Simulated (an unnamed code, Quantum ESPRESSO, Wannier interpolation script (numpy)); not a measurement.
# Berry curvature and Hall response of free-standing triangular Pt monolayer, spacing 3.069 A, part 2 of 2

Aim: the intrinsic anomalous Hall and Nernst conductivities of free-standing triangular Pt monolayer, spacing 3.069 A, and how far they are converged.

unnamed code; PBE, plane waves, spinors with spin–orbit coupling; Wannier interpolation.

So far. Step 2 (SCF on spinors): The run ends ferromagnetic, in the typed pattern. Step 3 (Overlaps and projections): The run wrote the overlaps, projections and energies for the next step.

## (4) Berry-phase sums

Level of this step: Wannier interpolation of PBE plane-wave DFT on spinors with spin-orbit coupling, norm-conserving fully relativistic potentials; rigid bands, intrinsic parts; majority spin along the axis (Wannier interpolation script (numpy)).

The Berry curvature peaks sharply where spin–orbit coupling splits states near the Fermi energy, so the sum is repeated on finer meshes, and a temperature smooths the occupation step.

A script picks the subspace from the projections, lowers the spread by a short descent, and takes spin and orbital operators from the orthonormalised projections. Pairs of states closer than 0.02 eV are damped in the spin and orbital sums (the key broadening serves the optics alone). Meshes are rounded to multiples of the Wannier mesh, and the results are averaged over the point group, which imposes its zeros and equalities. The tops of the windows are set anew from the energies on the Wannier mesh. The cell holds 14.0 Å along the normal, vacuum included. Logs give S/cm of that cell; tables and results give the sheet's conductance, and components with a current or field along the normal have no meaning. The axis is that of the majority spin, which the programs print as a positive magnetization.

File berry.in:

```
seed = w
model = projections
fermi_energy = -2.36749
temperature = 200
threads = 2
electrons = 10
moments = 0.000 -0.000 0.306
meshes = 60 60 1  130 130 1  195 195 1
reduce_mesh = true
outer_window = -7.41 34.85
frozen_window = -7.41 0.63
subspace_iterations = 15
spread_steps = 150
start = atomic
broadening = 0.1
plane = -0.5 -0.5 -0.0  1 0 0  0 1 0
plane_points = 61
node_window = 0.2
node_mesh = 14
tight_binding_limit = true
bands_file = bands.tsv
path = 0 0 0  0.5 3.4e-09 0  0.33333333 0.33333334 0  0 0 0
check_window = 1.5
```

Launch:

```console
python berry.py berry.in
```

The program printed:

```text
Wannier interpolation of Berry-phase quantities

 bands 146, functions 18, k-points 25 (5 5 1), neighbours 8
 states in the outer window: 104 to 136; frozen: 10 to 14
 subspace: Omega_I = 14.8302 A^2 after 15 iterations; least singular value of the projections 1.14e-01; spread descent 12 steps; share on the trial orbitals 0.9307
 total spread 24.9887 A^2
   n      centre (A)                     spread (A^2)
   1    0.0000    0.0000    7.0000     1.8640
   2    0.0000    0.0000    7.0000     1.8721
   3    0.0000    0.0000    7.0000     2.2499
   4    0.0000    0.0000    7.0000     2.2610
   5    0.0000    0.0000    7.0000     1.9637
   6    0.0000    0.0000    7.0000     1.9751
[...]
sums are averaged over 24 operations of the point group (12 with time reversal)
 Fermi level of the model for 10 electrons at 200 K: -2.3887 eV (-21 meV from the typed one)

 bands on the path within 1.5 eV of the Fermi level: miss against the run's own, r.m.s. 9.7 meV, largest 80 meV (552 levels)
 model ready after 4 s

 anomalous Hall conductivity at the Fermi level (S/cm)
   mesh            T = 0: yz          zx          xy    |  T: yz          zx          xy       seconds   points summed
   60   60    1          0.0         0.0      -154.2  |         0.0         0.0      -142.7       1.1      3600
  130  130    1          0.0         0.0      -138.0  |         0.0         0.0      -140.3       0.6      1750
  195  195    1          0.0         0.0      -129.3  |         0.0         0.0      -140.2       1.2      3675
 mesh 60 60 1: spin Hall z:xy x:yz y:zx     657.0      -0.2       8.8; orbital     824.3    -196.3    -269.5; Nernst   0.000   0.000   0.140
 mesh 130 130 1: spin Hall z:xy x:yz y:zx     657.8      -0.1       8.8; orbital     825.7    -196.3    -269.9; Nernst   0.000   0.000   0.082
 mesh 195 195 1: spin Hall z:xy x:yz y:zx     658.0      -0.1       8.8; orbital     825.7    -196.3    -269.7; Nernst   0.000   0.000   0.078
 without the off-diagonal position elements, mesh 130 130 1, at T:         0.0         0.0      -138.6
 largest part removed by the averaging on the shifted mesh 60 60 1 (noise of model and mesh): ahc 0, shc 0, ohc 2

 at the Fermi level, T = 200 K: states below 10.000, density of states 1.840 /eV a cell
 anomalous Nernst conductivity yz zx xy (A/(m K)):     0.000     0.000     0.078
 plasma energies xx yy zz (eV):    2.628    2.628    0.000
 spin moment of the model (muB):    0.000    0.000    0.354
 orbital moment about the atoms (muB):   0.0000   0.0000   0.2137
 spin Hall conductivity ((hbar/e) S/cm); rows current, columns field
   x         0.0        0.0        0.0
             0.0        0.0       -0.1
             0.0       -8.8        0.0
   y         0.0        0.0        0.1
             0.0        0.0        0.0
             8.8        0.0        0.0
   z         0.0      658.0        0.0
          -658.0        0.0        0.0
             0.0        0.0        0.0
 orbital (atom-centred) Hall conductivity ((hbar/e) S/cm); rows current, columns field
   x         0.0        0.0        0.0
             0.0        0.0     -196.3
             0.0      269.7        0.0
   y         0.0        0.0      196.3
             0.0        0.0        0.0
          -269.7        0.0        0.0
   z         0.0      825.7        0.0
          -825.7        0.0        0.0
             0.0        0.0        0.0
[...]
curvature map on 61 x 61 points: largest |Omega| x y z (A^2)        0.0        0.0       67.3

 touching points of neighbouring bands within 0.2 eV: 13 found (0 s; the search isn't exhaustive)
    k (fractional)              lower band  E-EF (eV)  Chern number
  -0.0097  -0.0050   0.0000       10       0.007 line or unresolved
  -0.1530  -0.1841   0.0000       11       0.086 line or unresolved
  -0.1777  -0.1592   0.0000       11       0.085 line or unresolved
   0.0827  -0.3451   0.0000       11       0.135 line or unresolved
  -0.3453   0.0813   0.0000       11       0.136 line or unresolved
  -0.3512   0.3075   0.0000       11       0.163 line or unresolved
   0.2952  -0.3498   0.0000       11       0.157 line or unresolved
   0.4479   0.0913   0.0000        9       0.134 line or unresolved
   0.0912   0.4469   0.0000        9       0.134 line or unresolved
  -0.4694  -0.4406   0.0000        9       0.137 line or unresolved
  -0.4303  -0.4835   0.0000        9       0.143 line or unresolved
  -0.0835  -0.2614   0.0000       11       0.134 line or unresolved
  -0.2675  -0.0784   0.0000       11       0.138 line or unresolved

 done after 8 s
```

The job ended after 8.9 s (2 threads of Arm Neoverse V1, shared host; peak memory 0.36 GiB; 12 s of CPU time).

Counting electrons on the dense mesh moves the Fermi energy by -21 meV from the typed one; the mesh and smearing of the self-consistent run and the miss of the model all enter. All sums of the script use the moved value.

The model follows the run's bands within 1.5 eV of the Fermi energy to 9.7 meV r.m.s. and 80 meV at worst, inside the 50 and 400 meV that were set as limits.

Wannier model against the run's bands. The electronic bands at the labelled points (eV, zero at the Fermi level of the self-consistent run; # counts the bands kept):

```csv
point,#7,#8,#9,#10,#11,#12,#13,#14
Γ,-1.39,-1.18,-0.39,-0.01,-0.01,0.36,2.54,2.55
M,-0.29,-0.14,0.40,0.52,2.80,2.83,4.34,4.51
K,-1.20,-0.90,-0.34,-0.22,4.18,4.32,7.71,7.79
Γ,-1.39,-1.18,-0.39,-0.01,-0.01,0.36,2.54,2.55
```

The same for DFT:

```csv
point,#7,#8,#9,#10,#11,#12,#13,#14
Γ,-1.39,-1.18,-0.39,-0.01,-0.01,0.36,2.54,2.55
M,-0.29,-0.14,0.40,0.52,2.50,2.54,4.08,4.23
K,-1.20,-0.91,-0.34,-0.23,4.13,4.26,6.30,6.39
Γ,-1.39,-1.18,-0.39,-0.01,-0.01,0.36,2.54,2.55
```

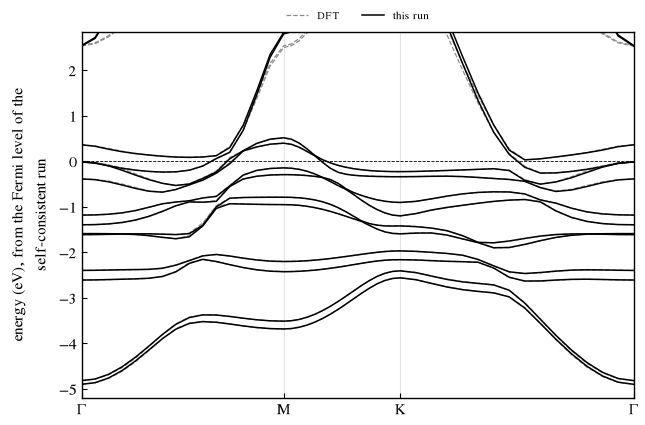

Electronic bands along the path; dashed: DFT.

On the meshes from coarse to fine the Hall conductance at 200 K reads -0.516, -0.507 and -0.507 e²/h. The last step changes it by under 1 %, so at the Fermi energy the sum has settled for this model.

On the meshes from coarse to fine the spin Hall component z:xy at 200 K reads 2.374, 2.377 and 2.378 (hbar/e) e²/h. The last step changes it by under 1 %, so at the Fermi energy the sum has settled for this model.

T = 200 K, mesh [195, 195, 1]. The anomalous Hall conductivity, xy by shift of the Fermi energy, zero at the neutral filling:

```csv
shift of the Fermi energy (eV),"anomalous Hall conductivity, xy (e²/h)"
-1.4,0.00900
-1.2,-0.387
-1.0,0.464
-0.8,0.177
-0.6,-1.56
-0.4,0.317
-0.2,0.916
0.0,-0.507
0.2,-0.647
0.4,0.259
0.6,0.389
0.8,0.277
1.0,0.196
1.2,0.141
1.4,0.104
```

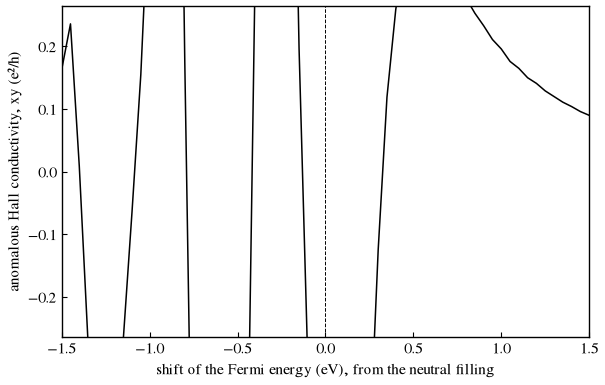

Anomalous Hall conductivity, xy against shift of the Fermi energy.

T = 200 K, mesh [195, 195, 1]. Anomalous Nernst conductivity, xy against shift of the Fermi energy, zero at the neutral filling:

```csv
shift of the Fermi energy (eV),"anomalous Nernst conductivity, xy (nA/K)"
-1.50,-0.476
-1.25,0.077
-1.00,-1.53
-0.75,2.01
-0.50,-2.32
-0.25,1.31
0.00,0.109
0.25,-1.11
0.50,-0.115
0.75,0.105
1.00,0.062
1.25,0.031
1.50,0.029
```

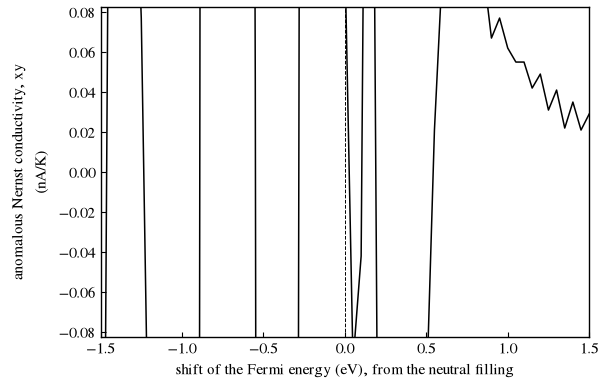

Anomalous Nernst conductivity, xy against shift of the Fermi energy.

Bands and moments of 0 K. Anomalous Nernst conductivity, xy against T:

```csv
T (K),"anomalous Nernst conductivity, xy (nA/K)"
50,0.025
100,0.049
150,0.081
200,0.109
300,0.224
400,0.475
500,0.815
```

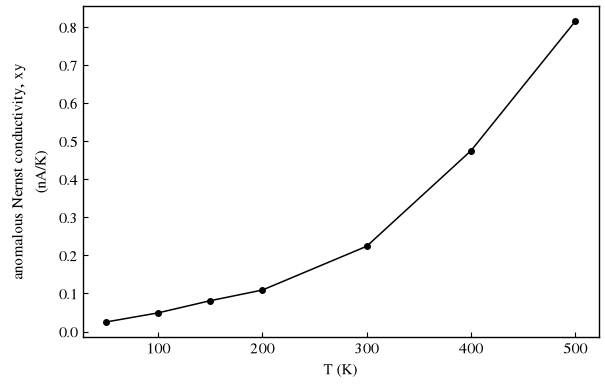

Anomalous Nernst conductivity, xy against T.

T = 200 K, mesh [195, 195, 1]. The spin Hall conductivity, z:xy by shift of the Fermi energy, zero at the neutral filling:

```csv
shift of the Fermi energy (eV),"spin Hall conductivity, z:xy ((hbar/e) e²/h)"
-1.4,0.189
-1.2,0.317
-1.0,1.32
-0.8,2.42
-0.6,2.46
-0.4,3.37
-0.2,3.37
0.0,2.38
0.2,2.37
0.4,1.53
0.6,1.12
0.8,0.836
1.0,0.655
1.2,0.531
1.4,0.441
```

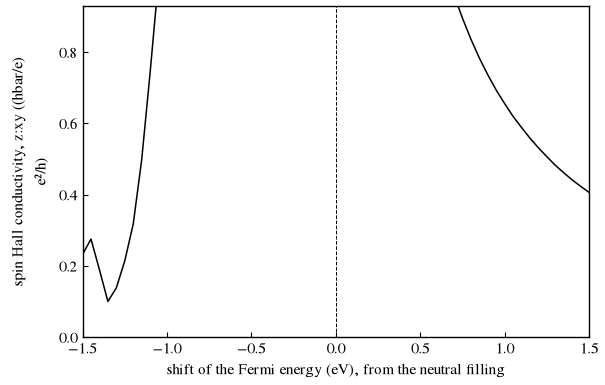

Spin Hall conductivity, z:xy, plotted against shift of the Fermi energy.

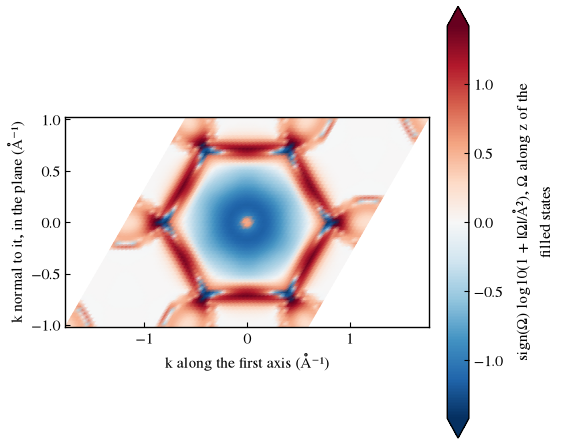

Sign(Ω) log10(1 + |Ω|/Å²), Ω along z of the filled states over k along [1.0, 0.0, 0.0] and k along [0.0, 1.0, 0.0].

## (5) A changed input

One choice of the model is changed to see whether the results hang on it: another start of the spread descent.

File berry.in:

```
seed = w
model = projections
fermi_energy = -2.36749
temperature = 200
threads = 2
electrons = 10
moments = 0.000 -0.000 0.306
meshes = 60 60 1  130 130 1
reduce_mesh = true
outer_window = -7.41 34.85
frozen_window = -7.41 0.63
subspace_iterations = 15
spread_steps = 150
broadening = 0.1
start = sp3
bands_file = bands.tsv
path = 0 0 0  0.5 3.4e-09 0  0.33333333 0.33333334 0  0 0 0
check_window = 1.5
```

Launch:

```console
python berry.py berry.in
```

The program printed:

```text
Wannier interpolation of Berry-phase quantities

 bands 146, functions 18, k-points 25 (5 5 1), neighbours 8
 states in the outer window: 104 to 136; frozen: 10 to 14
 subspace: Omega_I = 14.8302 A^2 after 15 iterations; least singular value of the projections 1.14e-01; spread descent 150 steps; share on the trial orbitals 0.9307
 total spread 18.9256 A^2
   n      centre (A)                     spread (A^2)
   1   -0.1796   -0.5228    6.5309     1.1184
   2   -0.1873   -0.5205    6.5300     1.1217
   3    0.5154    0.0359    6.4446     1.1260
   4    0.5126    0.0195    6.4389     1.1286
   5   -0.0615    0.5122    7.5598     1.1266
   6   -0.0792    0.5067    7.5654     1.1295
[...]
sums are averaged over 24 operations of the point group (12 with time reversal)
 Fermi level of the model for 10 electrons at 200 K: -2.3860 eV (-18 meV from the typed one)

 bands on the path within 1.5 eV of the Fermi level: miss against the run's own, r.m.s. 11.4 meV, largest 74 meV (552 levels)
 model ready after 5 s

 anomalous Hall conductivity at the Fermi level (S/cm)
   mesh            T = 0: yz          zx          xy    |  T: yz          zx          xy       seconds   points summed
   60   60    1          0.0         0.0      -151.0  |         0.0         0.0      -139.6       1.1      3600
  130  130    1          0.0         0.0      -131.4  |         0.0         0.0      -128.6       0.6      1750
 mesh 60 60 1: spin Hall z:xy x:yz y:zx     662.2      -0.2      10.1; orbital     815.6    -207.0    -272.9; Nernst   0.000   0.000   0.230
 mesh 130 130 1: spin Hall z:xy x:yz y:zx     662.2      -0.1       9.9; orbital     817.0    -207.0    -275.4; Nernst   0.000   0.000   0.033
 largest part removed by the averaging on the shifted mesh 60 60 1 (noise of model and mesh): ahc 0, shc 12, ohc 19

 at the Fermi level, T = 200 K: states below 10.002, density of states 1.784 /eV a cell
 anomalous Nernst conductivity yz zx xy (A/(m K)):     0.000     0.000     0.033
 plasma energies xx yy zz (eV):    2.599    2.599    0.000
 spin moment of the model (muB):    0.000    0.000    0.354
 orbital moment about the atoms (muB):   0.0000   0.0000   0.2138
 spin Hall conductivity ((hbar/e) S/cm); rows current, columns field
   x         0.0        0.0        0.0
             0.0        0.0       -0.1
             0.0       -9.9        0.0
   y         0.0        0.0        0.1
             0.0        0.0        0.0
             9.9        0.0        0.0
   z         0.0      662.2        0.0
          -662.2        0.0        0.0
             0.0        0.0        0.0
 orbital (atom-centred) Hall conductivity ((hbar/e) S/cm); rows current, columns field
   x         0.0        0.0        0.0
             0.0        0.0     -207.0
             0.0      275.4        0.0
   y         0.0        0.0      207.0
             0.0        0.0        0.0
          -275.4        0.0        0.0
   z         0.0      817.0        0.0
          -817.0        0.0        0.0
             0.0        0.0        0.0
[...]
done after 7 s
```

It took 7 s on 2 threads; peak memory 0.36 GiB; 8.7 s of CPU time.

Read from the output:

| Property | Result |
| --- | --- |
| gauge-invariant spread | 14.83 Å² |
| miss along the path near the Fermi energy, r.m.s. | 0.01138 eV |
| miss along the path near the Fermi energy, largest | 0.07437 eV |
| total spread | 18.93 Å² |

On the same mesh the Hall value goes from -0.507 to -0.465 e²/h, a change of 8.3 %. The Nernst value goes from 0.11 to 0.046 nA/K.

## (6) A variant

The frozen window is ended under the Fermi energy on purpose, to show what it protects.

berry.in, as its differences from that of step 5:

```diff
@@ -10,7 +10,7 @@
 outer_window = -7.41 34.85
-frozen_window = -7.41 0.63
 subspace_iterations = 15
 spread_steps = 150
+start = atomic
 broadening = 0.1
-start = sp3
+frozen_window = -7.41 -2.87
 bands_file = bands.tsv
```

Launch:

```console
python berry.py berry.in
```

The program printed:

```text
Wannier interpolation of Berry-phase quantities

 bands 146, functions 18, k-points 25 (5 5 1), neighbours 8
 states in the outer window: 104 to 136; frozen: 6 to 9
 subspace: Omega_I = 14.2838 A^2 after 15 iterations; least singular value of the projections 1.14e-01; spread descent 12 steps; share on the trial orbitals 0.9242
 total spread 24.4178 A^2
   n      centre (A)                     spread (A^2)
   1    0.0000    0.0000    7.0000     1.8132
   2    0.0000    0.0000    7.0000     1.8263
   3    0.0000    0.0000    7.0000     2.0464
   4    0.0000    0.0000    7.0000     2.0517
   5    0.0000    0.0000    7.0000     1.9357
   6    0.0000    0.0000    7.0000     1.9463
[...]
sums are averaged over 24 operations of the point group (12 with time reversal)
 Fermi level of the model for 10 electrons at 200 K: -2.3065 eV (+61 meV from the typed one)

 bands on the path within 1.5 eV of the Fermi level: miss against the run's own, r.m.s. 55.6 meV, largest 323 meV (547 levels)
 model ready after 4 s

 anomalous Hall conductivity at the Fermi level (S/cm)
   mesh            T = 0: yz          zx          xy    |  T: yz          zx          xy       seconds   points summed
   60   60    1          0.0         0.0        39.0  |         0.0         0.0        42.5       1.1      3600
  130  130    1          0.0         0.0        53.2  |         0.0         0.0        44.5       0.6      1750
 mesh 60 60 1: spin Hall z:xy x:yz y:zx     630.3       3.3       3.7; orbital     740.0    -202.0    -291.0; Nernst   0.000   0.000  -0.024
 mesh 130 130 1: spin Hall z:xy x:yz y:zx     630.7       3.4       3.7; orbital     739.5    -202.0    -292.4; Nernst   0.000   0.000  -0.072
 largest part removed by the averaging on the shifted mesh 60 60 1 (noise of model and mesh): ahc 0, shc 1, ohc 2

 at the Fermi level, T = 200 K: states below 10.003, density of states 1.964 /eV a cell
 anomalous Nernst conductivity yz zx xy (A/(m K)):     0.000     0.000    -0.072
 plasma energies xx yy zz (eV):    2.641    2.641    0.000
 spin moment of the model (muB):    0.000    0.000    0.351
 orbital moment about the atoms (muB):   0.0000   0.0000   0.1940
 spin Hall conductivity ((hbar/e) S/cm); rows current, columns field
   x         0.0        0.0        0.0
             0.0        0.0        3.4
             0.0       -3.7        0.0
   y         0.0        0.0       -3.4
             0.0        0.0        0.0
             3.7        0.0        0.0
   z         0.0      630.7        0.0
          -630.7        0.0        0.0
             0.0        0.0        0.0
 orbital (atom-centred) Hall conductivity ((hbar/e) S/cm); rows current, columns field
   x         0.0        0.0        0.0
             0.0        0.0     -202.0
             0.0      292.4        0.0
   y         0.0        0.0      202.0
             0.0        0.0        0.0
          -292.4        0.0        0.0
   z         0.0      739.5        0.0
          -739.5        0.0        0.0
             0.0        0.0        0.0
[...]
done after 6 s
```

Run time: 6.1 s. Hardware: 2 threads; peak memory 0.36 GiB.

This step gave:

```
gauge-invariant spread                             : 14.28 Å²
miss along the path near the Fermi energy, r.m.s.  : 0.05560 eV
miss along the path near the Fermi energy, largest : 0.3228 eV
total spread                                       : 24.42 Å²
```

The miss along the path goes from 9.7 to 56 meV r.m.s. This model isn't held to the run's states at the Fermi energy, so its sums don't count.

## (7) By hand

The log gives -140.2 S/cm for a cell 14.00 Å high. A sheet's conductance is that value times the height: -140.2 S/cm × 14.00×10⁻⁸ cm = -1.963×10⁻⁵ S. One quantum is e²/h = 3.874×10⁻⁵ S, so the sheet carries -0.507 e²/h, whatever the vacuum.

## (8) What came out

```
state                                                     : ferromagnetic
anomalous Hall conductivity at 200 K, σ_xy                : -0.507 e²/h
anomalous Nernst conductivity at 200 K, α_xy              : 0.109 nA/K
spin Hall conductivity z:xy (spin:current,field) at 200 K : 2.378 (hbar/e) e²/h
Wannier functions                                         : 18, miss along the path 9.7 meV r.m.s. near the Fermi energy
```

At 200 K the intrinsic Hall conductivity of the sheet is -0.507 e²/h. The spin Hall conductivity z:xy is 2.38 (hbar/e) e²/h. Within ±1.0 eV this spin Hall component is largest in size, about 3.7, with the Fermi energy shifted by -0.30 eV; away from zero shift the mesh wasn't checked. A shift of the Fermi energy by ±0.1 eV moves the largest component between -0.522 and -0.309 e²/h, so doping, disorder or another functional can change it much. Leaving out the off-diagonal position elements (the tight-binding limit) moves the Hall vector by 1.2 %. The curvature on the map reaches about 67 Å². In the results only the spin Hall component with the spin along the moments is given; where spin–orbit splittings are small, it also hangs on the damping of close pairs (0.02 eV here). Only the intrinsic part is computed; wherever there are carriers, scattering adds side-jump and skew parts of either sign. The typed magnetic state was kept; it was not shown to be the lowest, and a real sample may order otherwise. The atoms were not relaxed.

[Logs and program files are shortened in this print: banners, set-up blocks, solver, clock and traceback lines can be left out without a mark of their own.]

[Logs are printed without paths, hosts, clocks, repeated set-up lines and the standing remarks that a program may print on its own settings, such as how far it seeks lower states.]

[Hosts, paths, dates, database ids (printed as entryN), source tags and the programs' standing remarks are cut or masked in the printed files.]

[Where a cell is said to come from a database of computed structures, the database is the Materials Project.]

[Lattice constants of own cells that a recipe calls measured were typed without a cited source.]

[This study's Quantum ESPRESSO runs used version 7.5.]
